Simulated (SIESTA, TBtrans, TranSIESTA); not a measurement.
# Green-function transport: 4 layers of CaO(001) between Nb(100) leads (relaxed at zero bias, lead layers held), part 3 of 4

Aim: how much does the transmission of 4 layers of CaO(001) between Nb(100) leads (relaxed at zero bias, lead layers held) hang on the level of theory, and what does each level cost? The current runs along the third cell vector; the first and last atoms are layers of the leads.

SIESTA 5.4.2, TranSIESTA 5.4.2 and TBtrans 5.4.2; PBE, numerical atomic orbitals (DZP), PseudoDojo norm-conserving files converted to PSML; other levels are named step by step (the session's first sound run).

So far, conductance (G₀): step 5 (transmission at zero bias) 2.1e-4. Also open channels of the lead: step 5 2.68.

### 6. Self-consistent junction, 0 V, case periodic cell

This step: PBE, numerical atomic orbitals (DZP), PseudoDojo norm-conserving files converted to PSML; periodic run of the junction (SIESTA 5.4.2).

Changed here: periodic cell. A periodic run needs no contour and no self-energies in its cycle; at zero bias it agrees with the open one where the leads screen well.

The input, DEV.fdf:

```
SystemLabel DEV
NumberOfAtoms 20
NumberOfSpecies 3
%block ChemicalSpeciesLabel
  1 41 Nb
  2 8 O
  3 20 Ca
%endblock ChemicalSpeciesLabel
LatticeConstant 1.0 Ang
%block LatticeVectors
  3.320000 0.000000 0.000000
  0.000000 3.320000 0.000000
  0.000000 0.000000 29.980000
%endblock LatticeVectors
AtomicCoordinatesFormat Ang
%block AtomicCoordinatesAndAtomicSpecies
  0.000000 0.000000 0.830000 1
  1.660000 1.660000 2.490000 1
  0.000000 0.000000 4.150000 1
  1.660000 1.660000 5.810000 1
  0.000000 0.000000 7.465523 1
  1.660000 1.660000 8.910092 1
  1.660000 1.660000 11.265777 2
  -0.000000 0.000000 11.215333 3
  0.000000 -0.000000 13.741002 2
  1.660000 1.660000 13.744723 3
  1.660000 1.660000 16.239029 2
  -0.000000 0.000000 16.235236 3
  -0.000000 0.000000 18.714286 2
  1.660000 1.660000 18.764653 3
  -0.000000 -0.000000 21.069927 1
  1.660000 1.660000 22.514496 1
  0.000000 0.000000 24.170000 1
  1.660000 1.660000 25.830000 1
  0.000000 0.000000 27.490000 1
  1.660000 1.660000 29.150000 1
%endblock AtomicCoordinatesAndAtomicSpecies
XC.Functional GGA
XC.Authors PBE
PAO.BasisSize DZP
PAO.EnergyShift 0.01 Ry
PAO.SplitNorm 0.15
Mesh.Cutoff 300 Ry
ElectronicTemperature 300 K
Spin non-polarized
MaxSCFIterations 200
SCF.MustConverge true
SCF.DM.Tolerance 0.0001
SCF.H.Tolerance 0.001 eV
SCF.Mixer.Method Pulay
SCF.Mixer.Weight 0.05
SCF.Mixer.History 10
WriteMullikenPop 1
%block kgrid.MonkhorstPack
  8 0 0 0.0
  0 8 0 0.0
  0 0 2 0.0
%endblock kgrid.MonkhorstPack
%block TS.Elecs
  Left
  Right
%endblock TS.Elecs
%block TS.Elec.Left
  HS ELEC.TSHS
  DM-init bulk
  chemical-potential Left
  semi-inf-direction -A3
  electrode-position 1
  bulk true
  Eta 0.0001 eV
  Out-of-core true
  tbt.Out-of-core false
%endblock TS.Elec.Left
%block TS.Elec.Right
  HS ELEC.TSHS
  DM-init bulk
  chemical-potential Right
  semi-inf-direction +A3
  electrode-position end -1
  bulk true
  Eta 0.0001 eV
  Out-of-core true
  tbt.Out-of-core false
%endblock TS.Elec.Right
%block TS.ChemPots
  Left
  Right
%endblock TS.ChemPots
%block TS.ChemPot.Left
  mu V/2
  contour.eq
    begin
      C-Left
      T-Left
    end
%endblock TS.ChemPot.Left
%block TS.Contour.C-Left
  part circle
  from -80.0 eV + V/2 to -10 kT + V/2
  points 40
  method g-legendre
%endblock TS.Contour.C-Left
%block TS.Contour.T-Left
  part tail
  from prev to inf
  points 10
  method g-fermi
%endblock TS.Contour.T-Left
%block TS.ChemPot.Right
  mu -V/2
  contour.eq
    begin
      C-Right
      T-Right
    end
%endblock TS.ChemPot.Right
%block TS.Contour.C-Right
  part circle
  from -80.0 eV - V/2 to -10 kT - V/2
  points 40
  method g-legendre
%endblock TS.Contour.C-Right
%block TS.Contour.T-Right
  part tail
  from prev to inf
  points 10
  method g-fermi
%endblock TS.Contour.T-Right
TS.Elecs.Neglect.Principal true
TS.Contours.Eq.Pole 2.5 eV
%block TS.Contours.nEq
  neq
%endblock TS.Contours.nEq
%block TS.Contour.nEq.neq
  part line
  from -|V|/2 - 5 kT to |V|/2 + 5 kT
  delta 0.02 eV
  method mid-rule
%endblock TS.Contour.nEq.neq
Diag.ParallelOverK true
SaveElectrostaticPotential true
DM.UseSaveDM true
SolutionMethod diagon
TS.HS.Save true
```

The run is started by

```bash
> OMP_NUM_THREADS=1 mpirun -n 4 siesta DEV.fdf > periodic.scf0.out
```

What it wrote:

```text
[...]
initatomlists: Number of atoms, orbitals, and projectors:     20   316   340
siesta: k-grid: Number of k-points = 77
Attempting to read DM from file... Failed...
InitMesh: MESH = 36 x 36 x 320 = 414720
[...]
iscf     Eharris(eV)        E_KS(eV)     FreeEng(eV)     dDmax    Ef(eV) dHmax(eV)
[...]
scf:   25   -26345.551892   -26345.551863   -26345.598103  0.000225 -4.160781  0.002297
   scf:   26   -26345.551872   -26345.551867   -26345.598104  0.000053 -4.160718  0.002213
   scf:   27   -26345.551869   -26345.551868   -26345.598104  0.000029 -4.160737  0.001872
   scf:   28   -26345.551871   -26345.551870   -26345.598104  0.000057 -4.160829  0.000859
[...]
SCF Convergence by DM+H criterion
max |DM_out - DM_in|         :     0.0000574762
max |H_out - H_in|      (eV) :     0.0008591912
SCF cycle converged after 28 iterations
siesta:         Total =  -26345.551870
siesta:         Fermi =      -4.160829
Job completed
```

Run time: 99 s. Hardware: 4 MPI ranks of Arm Neoverse V2, shared host; peak memory 1.1 GiB.

The potential energy less E_F, planar mean oscillates, so the rows of the table below give means over windows of 2.5 Å about each position, cut where the curve ends. Its first 14 maxima inside the range that stand out by 2 % of the span (Å: eV): 1.7: -6.12, 3.3: -6.16, 5.0: -6.19, 6.7: -6.24, 8.2: -9.85, 10.1: -2.14, 12.5: -2.04, 15.0: -2.21, 17.5: -2.04, 19.9: -2.14, 21.8: -9.85, 23.3: -6.24, 25.0: -6.19, 26.7: -6.16. Its first 14 minima: 0.8: -24.1, 2.5: -23.9, 4.1: -24.1, 5.8: -24.2, 7.5: -24.4, 8.9: -24.7, 11.1: -22.9, 13.8: -23.5, 16.2: -23.5, 18.7: -23.5, 21.1: -24.7, 22.5: -24.4, 24.2: -24.2, 25.9: -24.1.

Electrostatic, planar mean. The potential energy less E_F, planar mean by z; means over each step:

| z (Å) | potential energy less E_F, planar mean (eV) |
| --- | --- |
| 0.0 | -16.0 |
| 2.5 | -12.4 |
| 5.0 | -16.1 |
| 7.5 | -14.3 |
| 10.0 | -11.3 |
| 12.5 | -9.59 |
| 15.0 | -9.87 |
| 17.5 | -9.57 |
| 20.0 | -11.3 |
| 22.5 | -14.2 |
| 25.0 | -16.2 |
| 27.5 | -12.3 |

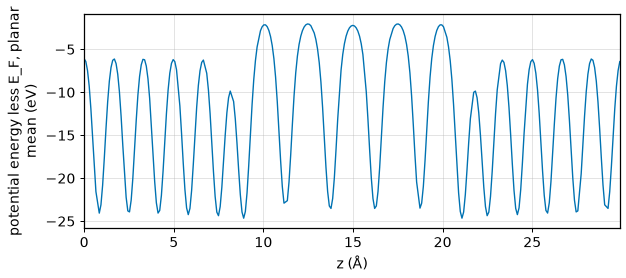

Potential energy less E_F, planar mean, plotted against z.

Counted from each run's Fermi level, the end layer's on-site energies lie 0.045 eV from those of the bulk electrode, a small step on average.

### 7. T(E) at 0 V, case periodic cell

This step: PBE, numerical atomic orbitals (DZP), PseudoDojo norm-conserving files converted to PSML; Hamiltonian of the periodic cell between leads' self-energies (TBtrans 5.4.2).

The input, TBT.fdf:

```
TS.Voltage 0 eV
TBT.HS DEV.TSHS
%block TBT.k
  16 0 0 0.0
  0 16 0 0.0
  0 0 1 0.0
%endblock TBT.k
%block TBT.Contour.line
  from -0.62 eV to 0.62 eV
  delta 0.04 eV
  method mid-rule
%endblock TBT.Contour.line
TBT.T.Bulk true
TBT.DOS.Gf true
TBT.T.Eig 0
TBT.Elecs.Eta 0.0001 eV
%include DEV.fdf
```

The run is started by

```bash
> OMP_NUM_THREADS=1 mpirun -n 4 tbtrans TBT.fdf > periodic.tbt0.out
```

What it wrote:

```text
[set-up: chosen lines alone; mixer, timer, moment and ruler lines and repeats of a warning are left out throughout]
                           *  WELCOME TO TBtrans  *
reinit: Reading from file TBT.fdf
reinit: System Label: DEV
tbt: Number of transport k-points = 130
tbt: Electronic temperature (reference)             =  300.0000 K
tbt: No applied bias
tbt:           >> Electrodes <<
tbt: >> Left
tbt:   Chemical shift                               =    0.000000 eV
tbt:   Electronic temperature                       =  300.000000 K
[...]
tbt:   Chemical shift                               =    0.000000 eV
tbt:   Electronic temperature                       =  300.000000 K
tbt:   Electrode self-energy imaginary Eta          =  0.1000E-03 eV
ts:              >> TBtrans contour <<
 Left principal cell is perfect!
 Right principal cell is perfect!
Region (12): [A]-device
  [ 5 -- 16 ]
  [ 1 -- 4 ]
  [ 17 -- 20 ]
  [ 12 -- 16 ]
Region (3): [TRI] device region
tbt: [memory] sum of electrode and sparse: 8.666 MB
tbt: Estimated file size of DEV.TBT.nc: 4.913 MB
[...]
Currents (ensure entire Fermi function window):
Left -> Right, V [V] / I [A]:  0.00000     V /  0.00000     A
Left -> Right, V [V] / P [W]:  0.00000     V /  0.00000     W
```

Run time: 49 s. Hardware: 4 MPI ranks; peak memory 0.2 GiB.

One spin. Transmission against energy, zero at the Fermi level:

| energy (eV) | transmission |
| --- | --- |
| -0.600 | 1.6e-4 |
| -0.520 | 4.0e-5 |
| -0.480 | 0.0290 |
| -0.400 | 4.0e-5 |
| -0.320 | 3.2e-5 |
| -0.240 | 7.0e-5 |
| -0.120 | 2.2e-4 |
| -0.040 | 7.9e-5 |
| 0.000 | 6.7e-5 |
| 0.040 | 9.0e-5 |
| 0.080 | 0.00809 |
| 0.120 | 9.9e-4 |
| 0.240 | 1.4e-4 |
| 0.280 | 0.0119 |
| 0.320 | 6.9e-5 |
| 0.400 | 6.3e-5 |
| 0.520 | 2.7e-5 |
| 0.600 | 7.8e-5 |

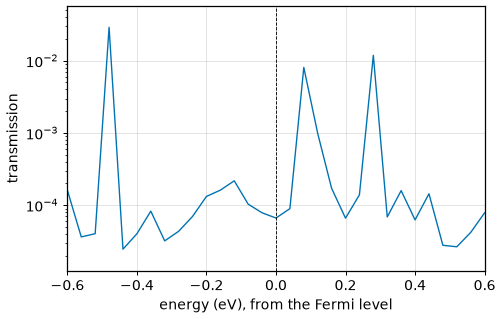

Transmission against energy.

The conductance is 3.7e-4 G0, 1.8 times that of the case PBE, DZP. That is a thermal mean; T at the Fermi level itself gives 6.7e-5 G0, and T(E) is not smooth near it. One point of the energy grid, at +0.08 eV, carries about 86 % of the thermally weighted sum, so the grid doesn't resolve T(E) there and the value is uncertain. Per area that is a resistance of 3.84 Ω µm².

### 8. Self-consistent junction, 0 V, case basis SZP, periodic cell

This step: PBE, numerical atomic orbitals (SZP), PseudoDojo norm-conserving files converted to PSML; periodic run of the junction (SIESTA 5.4.2).

Changed here: basis SZP, periodic cell. A smaller basis is cheaper as a rule and a larger one more complete; the conductance shows what that is worth. The electrode was run again at this level first.

DEV.fdf, as its differences from that of step 6:

```diff
@@ -39,3 +39,3 @@
 XC.Authors PBE
-PAO.BasisSize DZP
+PAO.BasisSize SZP
 PAO.EnergyShift 0.01 Ry
```

The run is started by

```bash
> OMP_NUM_THREADS=1 mpirun -n 4 siesta DEV.fdf > szp.scf0.out
```

What it wrote:

```text
[...]
initatomlists: Number of atoms, orbitals, and projectors:     20   224   340
siesta: k-grid: Number of k-points = 77
Attempting to read DM from file... Failed...
InitMesh: MESH = 36 x 36 x 320 = 414720
[...]
iscf     Eharris(eV)        E_KS(eV)     FreeEng(eV)     dDmax    Ef(eV) dHmax(eV)
[...]
scf:   26   -26339.405461   -26339.405448   -26339.453667  0.000079 -3.880210  0.001226
   scf:   27   -26339.405453   -26339.405451   -26339.453667  0.000017 -3.880217  0.001652
   scf:   28   -26339.405454   -26339.405452   -26339.453667  0.000013 -3.880238  0.002253
   scf:   29   -26339.405459   -26339.405456   -26339.453667  0.000024 -3.880276  0.000509
[...]
SCF Convergence by DM+H criterion
max |DM_out - DM_in|         :     0.0000242320
max |H_out - H_in|      (eV) :     0.0005091270
SCF cycle converged after 29 iterations
siesta:         Total =  -26339.405456
siesta:         Fermi =      -3.880276
Job completed
```

Wall time 54 s (4 MPI ranks); peak memory 1 GiB.

The potential energy less E_F, planar mean oscillates, so the rows of the table below give means over windows of 2 Å about each position, cut where the curve ends. Its first 14 maxima inside the range that stand out by 2 % of the span (Å: eV): 1.7: -6.12, 3.3: -6.16, 5.0: -6.19, 6.7: -6.24, 8.2: -9.83, 10.0: -2.51, 12.5: -2.93, 15.0: -3.15, 17.5: -2.93, 20.0: -2.51, 21.8: -9.83, 23.3: -6.24, 25.0: -6.19, 26.7: -6.16. Its first 14 minima: 0.8: -24.1, 2.5: -23.9, 4.1: -24.1, 5.8: -24.2, 7.5: -24.4, 8.9: -24.6, 11.1: -23.6, 13.8: -24.3, 16.2: -24.3, 18.7: -24.1, 21.1: -24.6, 22.5: -24.4, 24.2: -24.2, 25.9: -24.1.

Electrostatic, planar mean. The potential energy less E_F, planar mean by z; means over each step:

| z (Å) | potential energy less E_F, planar mean (eV) |
| --- | --- |
| 0 | -15.6 |
| 2 | -14.5 |
| 4 | -13.1 |
| 6 | -13.3 |
| 8 | -17.7 |
| 10 | -8.79 |
| 12 | -10.1 |
| 14 | -12.4 |
| 16 | -12.4 |
| 18 | -10.3 |
| 20 | -8.82 |
| 22 | -17.6 |
| 24 | -13.3 |
| 26 | -13.1 |
| 28 | -14.6 |

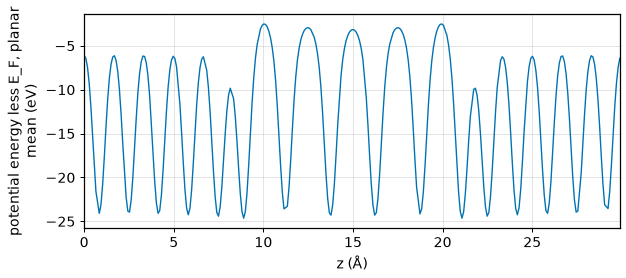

Potential energy less E_F, planar mean, plotted against z.

Counted from each run's Fermi level, the end layer's on-site energies lie 0.049 eV from those of the bulk electrode, a small step on average. The largest force on an atom between the electrode layers is 0.64 eV/Å.

### 9. T(E) at 0 V, case basis SZP, periodic cell

This step: PBE, numerical atomic orbitals (SZP), PseudoDojo norm-conserving files converted to PSML; Hamiltonian of the periodic cell between leads' self-energies (TBtrans 5.4.2).

TBT.fdf is that of step 7.

The run is started by

```bash
> OMP_NUM_THREADS=1 mpirun -n 4 tbtrans TBT.fdf > szp.tbt0.out
```

What it wrote:

```text
[set-up: chosen lines alone; mixer, timer, moment and ruler lines and repeats of a warning are left out throughout]
                           *  WELCOME TO TBtrans  *
reinit: Reading from file TBT.fdf
reinit: System Label: DEV
tbt: Number of transport k-points = 130
tbt: Electronic temperature (reference)             =  300.0000 K
tbt: No applied bias
tbt:           >> Electrodes <<
tbt: >> Left
tbt:   Chemical shift                               =    0.000000 eV
tbt:   Electronic temperature                       =  300.000000 K
[...]
tbt:   Chemical shift                               =    0.000000 eV
tbt:   Electronic temperature                       =  300.000000 K
tbt:   Electrode self-energy imaginary Eta          =  0.1000E-03 eV
ts:              >> TBtrans contour <<
 Left principal cell is perfect!
 Right principal cell is perfect!
Region (12): [A]-device
  [ 5 -- 16 ]
  [ 1 -- 4 ]
  [ 17 -- 20 ]
  [ 12 -- 16 ]
Region (3): [TRI] device region
tbt: [memory] sum of electrode and sparse: 4.815 MB
tbt: Estimated file size of DEV.TBT.nc: 3.498 MB
[...]
Currents (ensure entire Fermi function window):
Left -> Right, V [V] / I [A]:  0.00000     V /  0.00000     A
Left -> Right, V [V] / P [W]:  0.00000     V /  0.00000     W
```

The job ended after 19 s (4 MPI ranks; peak memory 0.2 GiB).

One spin. Transmission against energy, zero at the Fermi level:

| energy (eV) | transmission |
| --- | --- |
| -0.600 | 9.1e-5 |
| -0.560 | 0.00136 |
| -0.520 | 5.6e-5 |
| -0.440 | 5.8e-5 |
| -0.400 | 6.9e-5 |
| -0.360 | 0.0124 |
| -0.320 | 7.2e-5 |
| -0.240 | 1.2e-4 |
| -0.160 | 2.4e-4 |
| -0.120 | 2.4e-4 |
| -0.040 | 2.0e-4 |
| 0.000 | 1.8e-4 |
| 0.040 | 2.4e-4 |
| 0.080 | 0.00728 |
| 0.120 | 0.00224 |
| 0.160 | 2.0e-4 |
| 0.240 | 7.1e-4 |
| 0.280 | 0.00337 |
| 0.320 | 4.8e-4 |
| 0.400 | 4.6e-4 |
| 0.440 | 4.6e-4 |
| 0.520 | 1.2e-4 |
| 0.600 | 6.0e-4 |

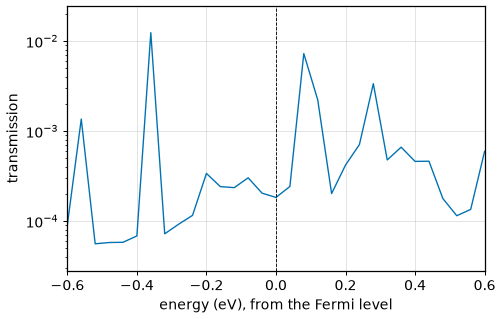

Transmission, plotted against energy.

The conductance is 5.5e-4 G0, 2.7 times that of the case PBE, DZP. That is a thermal mean; T at the Fermi level itself gives 1.8e-4 G0, and T(E) is not smooth near it. One point of the energy grid, at +0.08 eV, carries about 68 % of the thermally weighted sum, so the grid doesn't resolve T(E) there and the value is uncertain. Per area that is a resistance of 2.61 Ω µm².

### 10. Self-consistent junction, 0 V, case functional LDA, periodic cell

This step: LDA, numerical atomic orbitals (DZP), PseudoDojo norm-conserving files converted to PSML; periodic run of the junction (SIESTA 5.4.2).

Changed here: functional LDA, periodic cell. The functional moves the levels of the channel against the Fermi level. The electrode was run again at this level first.

DEV.fdf, as its differences from that of step 8:

```diff
@@ -37,5 +37,5 @@
 %endblock AtomicCoordinatesAndAtomicSpecies
-XC.Functional GGA
-XC.Authors PBE
-PAO.BasisSize SZP
+XC.Functional LDA
+XC.Authors PW92
+PAO.BasisSize DZP
 PAO.EnergyShift 0.01 Ry
```

The run is started by

```bash
> OMP_NUM_THREADS=1 mpirun -n 4 siesta DEV.fdf > lda.scf0.out
```

What it wrote:

```text
[...]
initatomlists: Number of atoms, orbitals, and projectors:     20   316   340
siesta: k-grid: Number of k-points = 77
Attempting to read DM from file... Failed...
InitMesh: MESH = 36 x 36 x 320 = 414720
[...]
iscf     Eharris(eV)        E_KS(eV)     FreeEng(eV)     dDmax    Ef(eV) dHmax(eV)
[...]
scf:   26   -26358.830833   -26358.830831   -26358.877693  0.000034 -4.352510  0.002327
   scf:   27   -26358.830840   -26358.830835   -26358.877694  0.000117 -4.352583  0.000971
   scf:   28   -26358.830845   -26358.830840   -26358.877695  0.000111 -4.352563  0.000503
   scf:   29   -26358.830843   -26358.830842   -26358.877695  0.000055 -4.352586  0.000395
[...]
SCF Convergence by DM+H criterion
max |DM_out - DM_in|         :     0.0000552416
max |H_out - H_in|      (eV) :     0.0003949232
SCF cycle converged after 29 iterations
siesta:         Total =  -26358.830842
siesta:         Fermi =      -4.352586
Job completed
```

It took 99 s on 4 MPI ranks; peak memory 1.1 GiB.

The potential energy less E_F, planar mean oscillates, so the rows of the table below give means over windows of 2 Å about each position, cut where the curve ends. Its first 14 maxima inside the range that stand out by 2 % of the span (Å: eV): 1.7: -5.83, 3.3: -5.87, 5.0: -5.90, 6.7: -5.95, 8.2: -9.53, 10.1: -1.79, 12.5: -1.59, 15.0: -1.77, 17.5: -1.59, 19.9: -1.79, 21.8: -9.53, 23.3: -5.95, 25.0: -5.90, 26.7: -5.87. Its first 14 minima: 0.8: -23.9, 2.5: -23.8, 4.1: -23.9, 5.8: -24.1, 7.5: -24.2, 8.9: -24.5, 11.1: -22.5, 13.8: -23.1, 16.2: -23.1, 18.7: -23.1, 21.1: -24.5, 22.5: -24.2, 24.2: -24.1, 25.9: -23.9.

Electrostatic, planar mean. Potential energy less E_F, planar mean against z; means over each step:

| z (Å) | potential energy less E_F, planar mean (eV) |
| --- | --- |
| 0 | -15.4 |
| 2 | -14.2 |
| 4 | -12.8 |
| 6 | -13.1 |
| 8 | -17.5 |
| 10 | -8.11 |
| 12 | -8.87 |
| 14 | -11.1 |
| 16 | -11.1 |
| 18 | -9.03 |
| 20 | -8.15 |
| 22 | -17.4 |
| 24 | -13.0 |
| 26 | -12.9 |
| 28 | -14.3 |

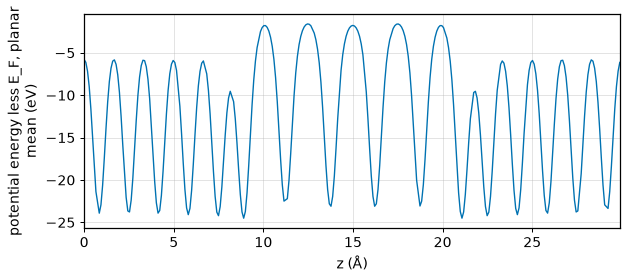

Potential energy less E_F, planar mean, plotted against z.

Counted from each run's Fermi level, the end layer's on-site energies lie 0.047 eV from those of the bulk electrode, a small step on average. The largest force on an atom between the electrode layers is 0.34 eV/Å.

### 11. Transmission at zero bias, case functional LDA, periodic cell

This step: LDA, numerical atomic orbitals (DZP), PseudoDojo norm-conserving files converted to PSML; Hamiltonian of the periodic cell between leads' self-energies (TBtrans 5.4.2).

TBT.fdf is that of step 9.

The run is started by

```bash
> OMP_NUM_THREADS=1 mpirun -n 4 tbtrans TBT.fdf > lda.tbt0.out
```

What it wrote:

```text
[set-up: chosen lines alone; mixer, timer, moment and ruler lines and repeats of a warning are left out throughout]
                           *  WELCOME TO TBtrans  *
reinit: Reading from file TBT.fdf
reinit: System Label: DEV
tbt: Number of transport k-points = 130
tbt: Electronic temperature (reference)             =  300.0000 K
tbt: No applied bias
tbt:           >> Electrodes <<
tbt: >> Left
tbt:   Chemical shift                               =    0.000000 eV
tbt:   Electronic temperature                       =  300.000000 K
[...]
tbt:   Chemical shift                               =    0.000000 eV
tbt:   Electronic temperature                       =  300.000000 K
tbt:   Electrode self-energy imaginary Eta          =  0.1000E-03 eV
ts:              >> TBtrans contour <<
 Left principal cell is perfect!
 Right principal cell is perfect!
Region (12): [A]-device
  [ 5 -- 16 ]
  [ 1 -- 4 ]
  [ 17 -- 20 ]
  [ 12 -- 16 ]
Region (3): [TRI] device region
tbt: [memory] sum of electrode and sparse: 8.577 MB
tbt: Estimated file size of DEV.TBT.nc: 4.913 MB
[...]
Currents (ensure entire Fermi function window):
Left -> Right, V [V] / I [A]:  0.00000     V /  0.00000     A
Left -> Right, V [V] / P [W]:  0.00000     V /  0.00000     W
```

The job ended after 49 s (4 MPI ranks; peak memory 0.21 GiB).

One spin. Transmission against energy, zero at the Fermi level:

| energy (eV) | transmission |
| --- | --- |
| -0.600 | 1.7e-4 |
| -0.480 | 0.00697 |
| -0.320 | 4.0e-5 |
| -0.200 | 4.3e-4 |
| -0.080 | 1.4e-4 |
| 0.000 | 1.0e-4 |
| 0.080 | 0.00545 |
| 0.200 | 1.3e-4 |
| 0.280 | 0.00885 |
| 0.320 | 7.8e-5 |
| 0.480 | 3.6e-5 |
| 0.600 | 2.0e-4 |

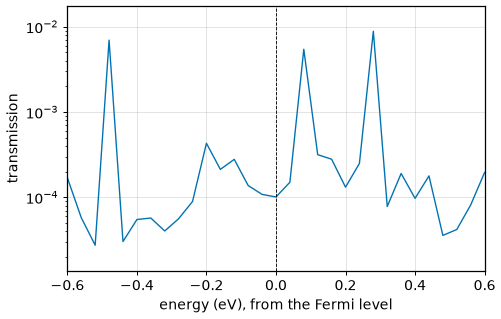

Transmission against energy.

The conductance is 3.2e-4 G0, 1.6 times that of the case PBE, DZP. That is a thermal mean; T at the Fermi level itself gives 1.0e-4 G0, and T(E) is not smooth near it. One point of the energy grid, at +0.08 eV, carries about 76 % of the thermally weighted sum, so the grid doesn't resolve T(E) there and the value is uncertain. Per area that is a resistance of 4.44 Ω µm².

(Continued in part 4 of 4.)

[Logs are printed without paths, hosts, clocks, repeated set-up lines and the standing remarks that a program may print on its own settings, such as how far it seeks lower states.]

[Hosts, paths, dates, database ids (printed as entryN), source tags and the programs' standing remarks are cut or masked in the printed files.]

[The hand estimate by Mott's formula is printed only where it lies within 25 % of the full integral.]
